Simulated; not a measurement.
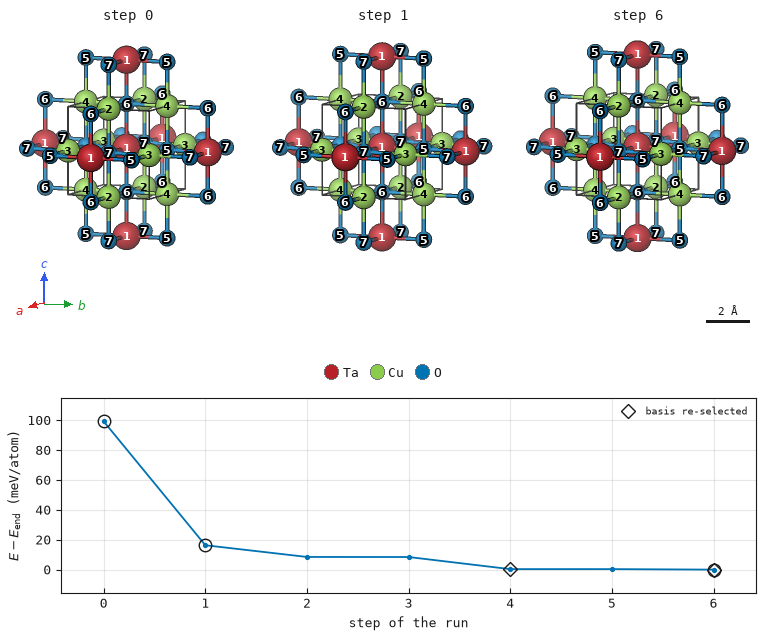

Frames of a relaxation of a crystal of TaCu₃O₃ (a generated structure, set up in Pm-3m) (coarse preliminary run), marked on the history of the run. Style: ball-and-stick. Shown: the cell of the calculation, slightly off an axis.

Level of theory: DFT PBE, scalar-relativistic, plane waves, PAW. (plane-wave cutoff 420 eV; k-point mesh 4 × 4 × 4; occupations gaussian; smearing width 0.1 eV; collinear spin; cell and atoms relaxed; force threshold 0.04 eV/Å; at most 70 steps)

What happens along the run?

Answer. The atoms keep their places relative to the cell (all moves are under 0.005 Å). The volume changes by +13.1 %, with a = b = c 4.154 → 4.328 Å (+4.2 %). Some distances before and after: Ta1–Cu2 2.938 → 3.061 Å, Ta1–O5 2.077 → 2.164 Å, Cu2–O6 2.077 → 2.164 Å. The space group stays Pm-3m (No. 221). Over 4 accepted moves (6 points after the start) the energy falls by 99.2 meV per atom. All forces vanish by symmetry, so only the cell relaxes. Pressure: 26.70 GPa at the start and 0.09 GPa at the end. The SCF was repeated twice at an unchanged geometry on a basis and grid sized afresh for the cell, which shifted the energy by 8.1 meV per atom at most. The program noted that the starting moments weren't kept. Energy changes below include the shifts from bases selected anew. From step 0 to 1: volume +8.3 %, energy −82.8 meV per atom. From step 1 to 6: volume +4.5 %, energy −16.3 meV per atom.

| step | E − E(0), meV/atom | pressure, GPa | volume, Å³/atom | note |
| --- | --- | --- | --- | --- |
| 0 | 0.00 | 26.70 | 10.242 |  |
| 1 | -82.85 | 7.21 | 11.091 |  |
| 2 | -90.68 | 1.25 | 11.442 |  |
| 3 | -90.72 | 0.07 | 11.518 |  |
| 4 | -98.83 | 1.03 | 11.518 | same geometry, new basis |
| 5 | -98.82 | 0.08 | 11.585 |  |
| 6 | -99.16 | 0.09 | 11.585 | same geometry, new basis |

Limits of the set-up: the k-point mesh may be coarse for a cell with partly filled bands.

Time and hardware: the PBE cell relaxation behind this (7 atoms in its input) took 84 s of wall time on one thread of Arm Neoverse V1, with a peak memory of 0.46 GiB. Launch command: `dft run input.yaml --threads 1 --pin off --max-ram 2048MiB --backend cpu --events-out ev --progress --plain --runs-dir out`. The host was shared, and the program was a development build.
